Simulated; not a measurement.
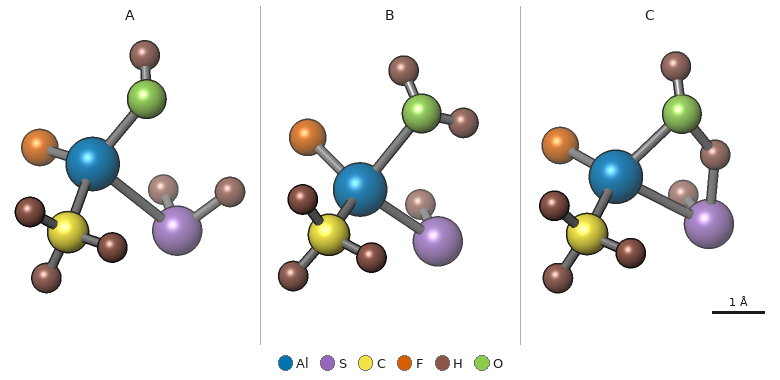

Three geometries of CH$_{6}$AlFOS: a saddle point and the two minima that it joins, in shuffled order. The picture is a ball-and-stick view, seen from a free direction. Sticks join atoms that are closer than about 1.2 times the sum of their covalent radii (a little more with hydrogen).

Stationary points at PBE0-D4/def2-TZVP, single-point energies with CCSD(T)/CBS, wB97X-V, B3LYP-D4, r2SCAN0-D4 (def2-TZVPP where no basis is named). The energies are electronic, without zero-point or thermal terms, and both ends are the minima reached downhill from the saddle, with any fragments still in contact. CCSD(T)/CBS stands for a frozen-core estimate: MP2 correlation extrapolated from def2-TZVPP and def2-QZVPP, CCSD(T) minus MP2 from the smaller set.

> Identify the saddle point and describe the reaction.

Frame C is the saddle point. From B over the saddle to A, a bond forms: H–S (2.73 → 1.54 → 1.34 Å). A bond breaks: H–O (0.97 → 1.37 → 2.89 Å). Bonds that stay but change much: Al–S (2.23 → 2.43 → 2.59 Å), Al–O (2.00 → 1.81 → 1.71 Å). The saddle has one imaginary mode, 793i cm⁻¹. With CCSD(T)/CBS the barrier is 0.66 eV from B and 0.41 eV from A, and A lies 0.24 eV above B.

```tsv
level	barrier from B (eV)	barrier from A (eV)	A less B (eV)
CCSD(T)/CBS	0.66	0.41	0.24
wB97X-V	0.62	0.40	0.22
B3LYP-D4	0.54	0.37	0.17
r2SCAN0-D4	0.58	0.30	0.28
```

Against CCSD(T)/CBS, wB97X-V comes closest on the barrier from B (−0.03 eV) and B3LYP-D4 misses most (−0.12 eV).

Wall time of the runs with 11 atoms in the input, where recorded: B3LYP-D4/def2-TZVPP (3 runs), 0.9 to 1 s each; r2SCAN0-D4/def2-TZVPP (3 runs), 1.3 to 1.4 s each; wB97X-V/def2-TZVPP (3 runs), 2 to 2.1 s each; PBE0-D4/def2-TZVP vibrational analysis (3 runs), 47 to 52 s each. They ran on 8 threads of Intel Xeon 6975P-C. This isn't a like-for-like benchmark. The hosts were shared, and the program was a development build.
